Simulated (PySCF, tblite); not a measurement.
# CH₄NOP, a cluster of ions as drawn: infrared bands, NMR shifts, interaction energy, core binding energies and electronic excitations, part 3 of 4

tblite 0.8.0 and PySCF 2.14.0. Atoms count from 0, parts from 1.

## (8) TDDFT and polarisability: PBE0/def2-SVPD

The job: settings as JSON, then the geometry in Å.

```
{"job": {"kind": "uv", "xc": "PBE0", "basis": "def2-SVPD", "nstates": 6, "ntriplets": 2, "ip": false}, "charge": 0, "multiplicity": 1, "parts": [{"atoms": "0-4", "charge": 1, "multiplicity": 1}, {"atoms": "5-7", "charge": -1, "multiplicity": 1}]}
P     -0.008944     0.230209     0.431472
H     -0.878481    -0.606768     1.157882
H     -0.540533     1.253246    -0.376871
H      0.091489    -0.708538    -0.684773
H      1.375162     0.192685     0.688692
N     -0.140948     1.447291     1.876727
C     -0.202965     2.201594     2.800348
O     -0.265952     2.947996     3.711679
```

With the program's defaults for keys left out, this is: TDDFT PBE0/def2-SVPD, vertical, gas phase, core orbitals frozen in the response.

Log:

```text
coarse grid: 7344 points
cycle   1  E = -511.0892090222  dE =  5.818e-01  |g| = 6.721e-01  |ddm| = 4.152e+00
cycle   2  E = -510.8749844097  dE =  2.142e-01  |g| = 1.262e+00  |ddm| = 1.455e+00
cycle   3  E = -511.1676467017  dE = -2.927e-01  |g| = 2.472e-01  |ddm| = 9.485e-01
cycle   4  E = -511.1798346879  dE = -1.219e-02  |g| = 7.035e-02  |ddm| = 2.541e-01
cycle   5  E = -511.1808304260  dE = -9.957e-04  |g| = 1.759e-02  |ddm| = 8.214e-02
cycle   6  E = -511.1809116690  dE = -8.124e-05  |g| = 2.319e-03  |ddm| = 3.013e-02
cycle   7  E = -511.1809129928  dE = -1.324e-06  |g| = 3.560e-04  |ddm| = 4.101e-03
final grid: 66824 points
cycle   8  E = -511.2439173676  dE =  1.707e-06  |g| = 9.544e-03  |ddm| = 6.630e-02
cycle   9  E = -511.2438448366  dE =  7.253e-05  |g| = 2.133e-02  |ddm| = 2.157e-02
cycle  10  E = -511.2439342930  dE = -8.946e-05  |g| = 1.755e-03  |ddm| = 1.526e-02
cycle  11  E = -511.2439350338  dE = -7.408e-07  |g| = 2.971e-04  |ddm| = 2.210e-03
cycle  12  E = -511.2439350513  dE = -1.755e-08  |g| = 4.473e-05  |ddm| = 3.874e-04
cycle  13  E = -511.2439350518  dE = -4.616e-10  |g| = 1.485e-05  |ddm| = 7.587e-05
converged SCF energy = -511.2439350518

Static polarisability (au): isotropic 51.479, principal 37.711 37.730 78.996

Singlet excitations
state   eV       nm        f      main configurations
  1   6.0602    204.6   0.00012   H->L 0.94
  2   6.0609    204.6   0.00013   H-1->L 0.94
  3   6.6619    186.1   0.00000   H->L+2 0.36, H-1->L+1 0.35, H-1->L+2 0.12
  4   6.7199    184.5   0.00055   H-1->L+1 0.46, H->L+2 0.43
  5   6.7244    184.4   0.00073   H->L+1 0.47, H-1->L+2 0.43
  6   6.7685    183.2   0.03262   H-2->L 0.61, H-1->L+2 0.15, H->L+1 0.13

Triplet excitations (Tamm-Dancoff, eV): 5.9174 5.9199

== part 1 alone, relaxed ==
coarse grid: 4104 points
cycle   1  E = -343.1559695472  dE =  1.476e-01  |g| = 1.836e-01  |ddm| = 1.840e+00
cycle   2  E = -343.1658225163  dE = -9.853e-03  |g| = 1.132e-01  |ddm| = 5.470e-01
cycle   3  E = -343.1696761366  dE = -3.854e-03  |g| = 9.368e-03  |ddm| = 2.931e-01
cycle   4  E = -343.1696978422  dE = -2.171e-05  |g| = 4.591e-04  |ddm| = 1.706e-02
cycle   5  E = -343.1696979287  dE = -8.651e-08  |g| = 1.687e-05  |ddm| = 1.738e-03
final grid: 33416 points
cycle   6  E = -343.2063303332  dE = -4.553e-06  |g| = 1.644e-03  |ddm| = 4.594e-02
cycle   7  E = -343.2063307809  dE = -4.476e-07  |g| = 1.161e-03  |ddm| = 5.092e-03
cycle   8  E = -343.2063311718  dE = -3.909e-07  |g| = 1.539e-05  |ddm| = 2.680e-03
cycle   9  E = -343.2063311719  dE = -9.760e-11  |g| = 1.128e-06  |ddm| = 1.162e-04
converged SCF energy = -343.2063311719

Static polarisability (au): isotropic 20.942, principal 20.942 20.942 20.942

Singlet excitations
state   eV       nm        f      main configurations
  1  11.1914    110.8   0.00000   H->L+2 0.47, H-2->L 0.30, H-1->L 0.20
  2  11.1914    110.8   0.00000   H->L+1 0.46, H-1->L 0.29, H-2->L 0.18
  3  11.1915    110.8   0.00000   H-1->L+2 0.38, H-2->L+1 0.38, H-1->L+1 0.10
  4  11.4577    108.2   0.00000   H-2->L 0.43, H->L+1 0.28, H->L+2 0.22
  5  11.4578    108.2   0.00000   H-1->L+2 0.45, H-2->L+1 0.23, H->L 0.17
  6  12.0840    102.6   0.00539   H->L+3 0.66, H-1->L 0.11

Triplet excitations (Tamm-Dancoff, eV): 9.7738 9.9565

== part 2 alone, relaxed ==
coarse grid: 3240 points
cycle   1  E = -167.6901580019  dE =  3.346e-01  |g| = 7.159e-01  |ddm| = 2.374e+00
cycle   2  E = -167.5514156320  dE =  1.387e-01  |g| = 1.128e+00  |ddm| = 1.926e+00
cycle   3  E = -167.7960534249  dE = -2.446e-01  |g| = 7.554e-02  |ddm| = 1.041e+00
cycle   4  E = -167.7970936397  dE = -1.040e-03  |g| = 4.110e-02  |ddm| = 1.245e-01
cycle   5  E = -167.7973177379  dE = -2.241e-04  |g| = 2.529e-02  |ddm| = 5.550e-02
cycle   6  E = -167.7974591915  dE = -1.415e-04  |g| = 1.218e-03  |ddm| = 2.087e-02
cycle   7  E = -167.7974594804  dE = -2.888e-07  |g| = 1.729e-04  |ddm| = 1.662e-03
final grid: 33408 points
cycle   8  E = -167.8238180738  dE =  6.907e-06  |g| = 8.813e-03  |ddm| = 1.866e-02
cycle   9  E = -167.8237549579  dE =  6.312e-05  |g| = 1.961e-02  |ddm| = 2.035e-02
cycle  10  E = -167.8238321508  dE = -7.719e-05  |g| = 2.029e-03  |ddm| = 1.522e-02
cycle  11  E = -167.8238330489  dE = -8.981e-07  |g| = 1.600e-04  |ddm| = 1.884e-03
cycle  12  E = -167.8238330539  dE = -5.049e-09  |g| = 4.364e-05  |ddm| = 1.625e-04
cycle  13  E = -167.8238330544  dE = -4.673e-10  |g| = 6.417e-06  |ddm| = 7.063e-05
converged SCF energy = -167.8238330544

Static polarisability (au): isotropic 26.713, principal 20.785 20.785 38.569

Singlet excitations
state   eV       nm        f      main configurations
  1   5.3236    232.9   0.00267   H->L 0.99
  2   5.3236    232.9   0.00267   H-1->L 0.99
  3   7.1988    172.2   0.02009   H-1->L+1 0.99
  4   7.1988    172.2   0.02009   H->L+1 0.99
  5   7.2385    171.3   0.00000   H->L+2 0.49, H-1->L+3 0.49
  6   7.2385    171.3   0.00000   H-1->L+2 0.49, H->L+3 0.49

Triplet excitations (Tamm-Dancoff, eV): 5.1489 5.1489
```

Wall time 7.9 s (1 thread of Arm Neoverse V1, shared host); peak memory 0.53 GiB.

Frontier orbitals and where they lie:

| orbital | eV | atoms |
| --- | --- | --- |
| HOMO−3 | -11.99 | O7 43 %, C6 30 %, N5 16 % |
| HOMO−2 | -8.68 | P0 36 %, H3 27 %, N5 16 % |
| HOMO−1 | -7.74 | N5 44 %, O7 33 %, C6 16 % |
| HOMO | -7.74 | N5 44 %, O7 33 %, C6 16 % |
| LUMO | -0.56 | P0 35 %, H4 14 %, H1 14 % |
| LUMO+1 | 0.22 | P0 50 %, H4 14 %, H2 14 % |
| LUMO+2 | 0.23 | P0 50 %, H2 14 %, H1 14 % |

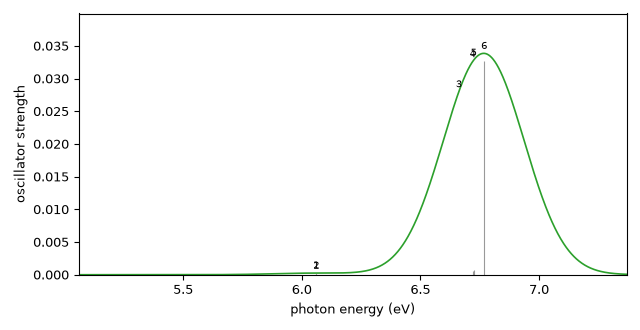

Absorption spectrum from the 6 singlet states computed; above the last one it falls off for lack of states. Lines are broadened to a width of 0.40 eV (Gaussian).

Ground-state properties from the same run:

| property | computed |
| --- | --- |
| dipole moment (D) | 4.65 |
| polarisability (Å³) | 7.63 |
| HOMO–LUMO gap (eV) | 7.18 |
| −ε(HOMO) (eV) | 7.74 |

Against the parts alone, each relaxed by itself:

| part | S1 alone (eV) | f | α alone (Å³) |
| --- | --- | --- | --- |
| 1 | 11.19 | 0.000 | 3.10 |
| 2 | 5.32 | 0.003 | 3.96 |

## (9) Infrared spectrum: PBE0-D3(BJ)/def2-SVPD

The job: settings as JSON, then the geometry in Å.

```
{"job": {"kind": "irdft", "xc": "PBE0", "basis": "def2-SVPD", "disp": "d3bj", "grid": 2}, "charge": 0, "multiplicity": 1, "parts": [{"atoms": "0-4", "charge": 1, "multiplicity": 1}, {"atoms": "5-7", "charge": -1, "multiplicity": 1}]}
P     -0.008944     0.230209     0.431472
H     -0.878481    -0.606768     1.157882
H     -0.540533     1.253246    -0.376871
H      0.091489    -0.708538    -0.684773
H      1.375162     0.192685     0.688692
N     -0.140948     1.447291     1.876727
C     -0.202965     2.201594     2.800348
O     -0.265952     2.947996     3.711679
```

Method: PBE0-D3(BJ)/def2-SVPD harmonic vibrations by differences of gradients, gas phase.

Log:

```text
coarse grid: 7344 points
cycle   1  E = -511.0939466349  dE =  5.818e-01  |g| = 6.721e-01  |ddm| = 4.152e+00
cycle   2  E = -510.8797220224  dE =  2.142e-01  |g| = 1.262e+00  |ddm| = 1.455e+00
cycle   3  E = -511.1723843143  dE = -2.927e-01  |g| = 2.472e-01  |ddm| = 9.485e-01
cycle   4  E = -511.1845723006  dE = -1.219e-02  |g| = 7.035e-02  |ddm| = 2.541e-01
cycle   5  E = -511.1855680386  dE = -9.957e-04  |g| = 1.759e-02  |ddm| = 8.214e-02
cycle   6  E = -511.1856492817  dE = -8.124e-05  |g| = 2.319e-03  |ddm| = 3.013e-02
cycle   7  E = -511.1856506055  dE = -1.324e-06  |g| = 3.560e-04  |ddm| = 4.101e-03
final grid: 66824 points
cycle   8  E = -511.2486549803  dE =  1.707e-06  |g| = 9.544e-03  |ddm| = 6.630e-02
cycle   9  E = -511.2485824492  dE =  7.253e-05  |g| = 2.133e-02  |ddm| = 2.157e-02
cycle  10  E = -511.2486719057  dE = -8.946e-05  |g| = 1.755e-03  |ddm| = 1.526e-02
cycle  11  E = -511.2486726465  dE = -7.408e-07  |g| = 2.971e-04  |ddm| = 2.210e-03
cycle  12  E = -511.2486726640  dE = -1.755e-08  |g| = 4.473e-05  |ddm| = 3.874e-04
cycle  13  E = -511.2486726645  dE = -4.616e-10  |g| = 1.485e-05  |ddm| = 7.587e-05
converged SCF energy = -511.2486726645

mode    cm-1     km/mol
  1    -102.9      1.84
  2     -93.1      1.79
  3     331.9    252.79
  4     615.6     23.08
  5     617.0      8.65
  6     617.2     11.32
  7     618.6     22.33
  8     922.2     32.50
  9     922.5     32.73
 10    1092.9    263.44
 11    1330.8     14.19
 12    1331.3     14.04
 13    1458.8      3.57
 14    2197.8    405.28
 15    2422.3   1539.41
 16    2468.8     25.66
 17    2530.9      6.89
 18    2533.1      6.89
```

Run time: 4 min. Hardware: 1 thread of Arm Neoverse V1, shared host; peak memory 0.56 GiB.

The strongest bands and the atoms that carry them:

| cm⁻¹ | km/mol | atoms |
| --- | --- | --- |
| 332 | 252.8 | P0 54 %, O7 21 %, C6 12 %, N5 11 % |
| 922 | 32.5 | H2 31 %, H4 21 %, H3 18 %, H1 17 % |
| 922 | 32.7 | H1 29 %, H4 25 %, H3 18 %, H2 15 % |
| 1093 | 263.4 | H4 31 %, H1 31 %, H2 31 % |
| 2198 | 405.3 | H3 95 % |
| 2422 | 1539.4 | C6 67 %, N5 18 %, O7 10 % |

Strongest bands of the parts alone (cm⁻¹, km/mol): part 1: 2561 (38), 2561 (38), 2561 (38); part 2: 638 (8), 1290 (65), 2294 (732).

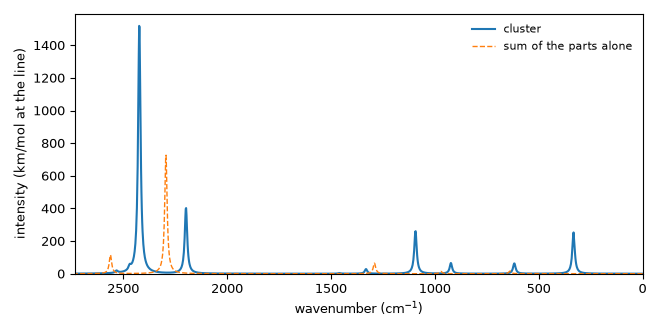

Infrared spectrum, unscaled, lines 14 cm⁻¹ wide, with the parts alone dashed.

On forming the cluster at 298.15 K and 1 atm (harmonic, kcal/mol): zero-point energy +2.56, all enthalpy terms beyond the electronic energy +0.91, −TΔS +10.95. 2 imaginary modes are left out of these sums, so they are not to be used.

## (10) Interaction energy: BLYP-D3(BJ)/def2-TZVPD

The job: settings as JSON, then the geometry in Å.

```
{"job": {"kind": "inter", "xc": "BLYP", "basis": "def2-TZVPD", "disp": "d3bj"}, "charge": 0, "multiplicity": 1, "parts": [{"atoms": "0-4", "charge": 1, "multiplicity": 1}, {"atoms": "5-7", "charge": -1, "multiplicity": 1}]}
P     -0.008944     0.230209     0.431472
H     -0.878481    -0.606768     1.157882
H     -0.540533     1.253246    -0.376871
H      0.091489    -0.708538    -0.684773
H      1.375162     0.192685     0.688692
N     -0.140948     1.447291     1.876727
C     -0.202965     2.201594     2.800348
O     -0.265952     2.947996     3.711679
```

Method: BLYP-D3(BJ)/def2-TZVPD interaction energy, counterpoise and uncorrected, gas phase.

Log:

```text
part 1, own basis, geometry of the cluster
coarse grid: 4104 points
cycle   1  E = -343.4181213019  dE =  1.689e-01  |g| = 2.002e-01  |ddm| = 1.406e+00
cycle   2  E = -343.4136751429  dE =  4.446e-03  |g| = 2.308e-01  |ddm| = 3.454e-01
cycle   3  E = -343.4275594708  dE = -1.388e-02  |g| = 1.959e-02  |ddm| = 2.155e-01
cycle   4  E = -343.4277046082  dE = -1.451e-04  |g| = 5.552e-03  |ddm| = 2.030e-02
cycle   5  E = -343.4277159906  dE = -1.138e-05  |g| = 8.522e-04  |ddm| = 4.661e-03
cycle   6  E = -343.4277162082  dE = -2.176e-07  |g| = 9.398e-05  |ddm| = 8.633e-04
final grid: 33416 points
cycle   7  E = -343.4247750800  dE = -4.900e-06  |g| = 1.507e-03  |ddm| = 2.582e-02
cycle   8  E = -343.4247750614  dE =  1.858e-08  |g| = 1.302e-03  |ddm| = 2.164e-03
cycle   9  E = -343.4247753395  dE = -2.781e-07  |g| = 1.872e-04  |ddm| = 1.218e-03
cycle  10  E = -343.4247753518  dE = -1.233e-08  |g| = 2.760e-05  |ddm| = 1.934e-04
cycle  11  E = -343.4247753521  dE = -3.154e-10  |g| = 3.667e-06  |ddm| = 2.578e-05
converged SCF energy = -343.4247753521

part 2, own basis, geometry of the cluster
coarse grid: 3240 points
cycle   1  E = -168.0133654173  dE =  4.831e-01  |g| = 9.147e-01  |ddm| = 1.843e+00
cycle   2  E = -166.3380809547  dE =  1.675e+00  |g| = 2.368e+00  |ddm| = 4.144e+02
cycle   3  E = -168.1605110027  dE = -1.822e+00  |g| = 2.548e-01  |ddm| = 4.143e+02
cycle   4  E = -168.1585487574  dE =  1.962e-03  |g| = 2.986e-01  |ddm| = 5.765e-01
cycle   5  E = -168.1745666799  dE = -1.602e-02  |g| = 1.324e-01  |ddm| = 4.853e-01
cycle   6  E = -168.1780129416  dE = -3.446e-03  |g| = 2.284e-02  |ddm| = 2.262e-01
cycle   7  E = -168.1781197496  dE = -1.068e-04  |g| = 2.557e-03  |ddm| = 5.567e-02
cycle   8  E = -168.1781210139  dE = -1.264e-06  |g| = 5.847e-04  |ddm| = 4.453e-03
final grid: 33408 points
cycle   9  E = -168.1769685662  dE = -1.379e-05  |g| = 4.319e-03  |ddm| = 7.507e-02
cycle  10  E = -168.1769494445  dE =  1.912e-05  |g| = 1.079e-02  |ddm| = 2.110e-02
cycle  11  E = -168.1769699379  dE = -2.049e-05  |g| = 2.925e-03  |ddm| = 1.512e-02
cycle  12  E = -168.1769717815  dE = -1.844e-06  |g| = 5.949e-04  |ddm| = 1.810e-03
cycle  13  E = -168.1769718338  dE = -5.232e-08  |g| = 2.440e-04  |ddm| = 1.091e-03
cycle  14  E = -168.1769718466  dE = -1.278e-08  |g| = 2.275e-05  |ddm| = 6.270e-04
cycle  15  E = -168.1769718467  dE = -1.340e-10  |g| = 1.430e-06  |ddm| = 1.810e-05
converged SCF energy = -168.1769718467

part 1, own basis, relaxed alone
coarse grid: 4104 points
cycle   1  E = -343.4448740663  dE =  1.538e-01  |g| = 1.807e-01  |ddm| = 1.419e+00
cycle   2  E = -343.4453556615  dE = -4.816e-04  |g| = 1.751e-01  |ddm| = 2.789e-01
cycle   3  E = -343.4513653462  dE = -6.010e-03  |g| = 9.107e-03  |ddm| = 1.683e-01
cycle   4  E = -343.4513876873  dE = -2.234e-05  |g| = 1.165e-03  |ddm| = 1.060e-02
cycle   5  E = -343.4513881698  dE = -4.824e-07  |g| = 1.536e-04  |ddm| = 1.394e-03
final grid: 33416 points
cycle   6  E = -343.4482065059  dE = -3.925e-06  |g| = 1.657e-03  |ddm| = 2.036e-02
cycle   7  E = -343.4482065138  dE = -7.908e-09  |g| = 1.412e-03  |ddm| = 2.379e-03
cycle   8  E = -343.4482068330  dE = -3.192e-07  |g| = 1.215e-04  |ddm| = 1.255e-03
cycle   9  E = -343.4482068379  dE = -4.831e-09  |g| = 4.958e-06  |ddm| = 1.523e-04
cycle  10  E = -343.4482068379  dE = -8.356e-12  |g| = 6.681e-07  |ddm| = 5.856e-06
converged SCF energy = -343.4482068379

part 2, own basis, relaxed alone
coarse grid: 3240 points
cycle   1  E = -168.0182191307  dE =  4.161e-01  |g| = 9.156e-01  |ddm| = 1.830e+00
cycle   2  E = -166.2382281645  dE =  1.780e+00  |g| = 2.450e+00  |ddm| = 3.831e+02
cycle   3  E = -168.1541011260  dE = -1.916e+00  |g| = 3.557e-01  |ddm| = 3.830e+02
cycle   4  E = -168.1300163236  dE =  2.408e-02  |g| = 4.975e-01  |ddm| = 3.710e-01
cycle   5  E = -168.1811134895  dE = -5.110e-02  |g| = 9.350e-02  |ddm| = 8.689e-01
cycle   6  E = -168.1828005483  dE = -1.687e-03  |g| = 2.776e-02  |ddm| = 1.872e-01
cycle   7  E = -168.1829682254  dE = -1.677e-04  |g| = 3.321e-03  |ddm| = 6.146e-02
cycle   8  E = -168.1829706309  dE = -2.405e-06  |g| = 8.329e-04  |ddm| = 6.475e-03
final grid: 33408 points
cycle   9  E = -168.1814435734  dE = -1.268e-05  |g| = 3.435e-03  |ddm| = 6.724e-02
cycle  10  E = -168.1814368976  dE =  6.676e-06  |g| = 6.785e-03  |ddm| = 1.115e-02
cycle  11  E = -168.1814449504  dE = -8.053e-06  |g| = 1.894e-03  |ddm| = 7.029e-03
cycle  12  E = -168.1814455585  dE = -6.081e-07  |g| = 7.760e-04  |ddm| = 1.256e-03
cycle  13  E = -168.1814456686  dE = -1.101e-07  |g| = 2.539e-04  |ddm| = 1.413e-03
cycle  14  E = -168.1814456832  dE = -1.455e-08  |g| = 2.056e-05  |ddm| = 6.453e-04
cycle  15  E = -168.1814456833  dE = -1.064e-10  |g| = 1.226e-06  |ddm| = 1.488e-05
converged SCF energy = -168.1814456833

cluster
final grid: 66824 points
cycle   1  E = -511.7302470261  dE = -9.518e-02  |g| = 5.534e-01  |ddm| = 3.503e+00
cycle   2  E = -511.3551545678  dE =  3.751e-01  |g| = 1.464e+00  |ddm| = 1.656e+00
cycle   3  E = -511.7937511208  dE = -4.386e-01  |g| = 4.379e-01  |ddm| = 8.732e-01
cycle   4  E = -511.8322500300  dE = -3.850e-02  |g| = 1.318e-01  |ddm| = 3.692e-01
cycle   5  E = -511.8362401054  dE = -3.990e-03  |g| = 2.783e-02  |ddm| = 9.067e-02
cycle   6  E = -511.8363437294  dE = -1.036e-04  |g| = 1.519e-02  |ddm| = 1.959e-02
cycle   7  E = -511.8363859186  dE = -4.219e-05  |g| = 1.472e-03  |ddm| = 7.997e-03
cycle   8  E = -511.8363863283  dE = -4.097e-07  |g| = 4.217e-04  |ddm| = 1.955e-03
cycle   9  E = -511.8363863739  dE = -4.561e-08  |g| = 6.394e-05  |ddm| = 4.725e-04
cycle  10  E = -511.8363863749  dE = -1.008e-09  |g| = 1.057e-05  |ddm| = 8.721e-05
cycle  11  E = -511.8363863749  dE = -3.058e-11  |g| = 2.508e-06  |ddm| = 1.786e-05
converged SCF energy = -511.8363863749

part 1 in the basis of the cluster
final grid: 66824 points
cycle   1  E = -343.4250918545  dE = -3.196e-04  |g| = 5.842e-04  |ddm| = 5.979e-01
cycle   2  E = -343.4250918848  dE = -3.025e-08  |g| = 3.387e-04  |ddm| = 3.699e-03
cycle   3  E = -343.4250919161  dE = -3.137e-08  |g| = 1.783e-04  |ddm| = 4.970e-04
cycle   4  E = -343.4250919275  dE = -1.139e-08  |g| = 3.094e-05  |ddm| = 1.803e-04
cycle   5  E = -343.4250919277  dE = -1.835e-10  |g| = 3.074e-06  |ddm| = 3.327e-05
converged SCF energy = -343.4250919277

part 2 in the basis of the cluster
final grid: 66824 points
cycle   1  E = -168.1779138574  dE = -9.451e-04  |g| = 5.797e-03  |ddm| = 1.082e+00
cycle   2  E = -168.1779011768  dE =  1.268e-05  |g| = 9.953e-03  |ddm| = 2.775e-02
cycle   3  E = -168.1779210938  dE = -1.992e-05  |g| = 3.534e-03  |ddm| = 9.631e-03
cycle   4  E = -168.1779238582  dE = -2.764e-06  |g| = 5.398e-04  |ddm| = 2.239e-03
cycle   5  E = -168.1779238710  dE = -1.283e-08  |g| = 4.546e-04  |ddm| = 6.166e-04
cycle   6  E = -168.1779239067  dE = -3.563e-08  |g| = 7.858e-05  |ddm| = 3.108e-04
cycle   7  E = -168.1779239081  dE = -1.486e-09  |g| = 6.398e-06  |ddm| = 6.444e-05
cycle   8  E = -168.1779239081  dE = -1.114e-11  |g| = 1.041e-06  |ddm| = 8.568e-06
converged SCF energy = -168.1779239081

Interaction energy (kcal/mol)
  counterpoise     -149.713
  uncorrected      -150.513
  dispersion part    -3.271
  deformation        17.504
  binding          -132.210

Decomposition of the uncorrected value (kcal/mol)
  electrostatic    -220.627
  Pauli             199.717
  orbital          -126.332
  dispersion         -3.271

Charge of each part in the cluster: 0.655 -0.655
```

Run time: 20 s. Hardware: 1 thread of Arm Neoverse V1, shared host; peak memory 0.53 GiB.

Counterpoise interaction energy: -149.7 kcal/mol.

At this geometry P0 and N5 of different parts are bonded (1.89 Å), so this energy is that of a chemical bond rather than of a weak contact.

(Part 3 of 4 ends here.)
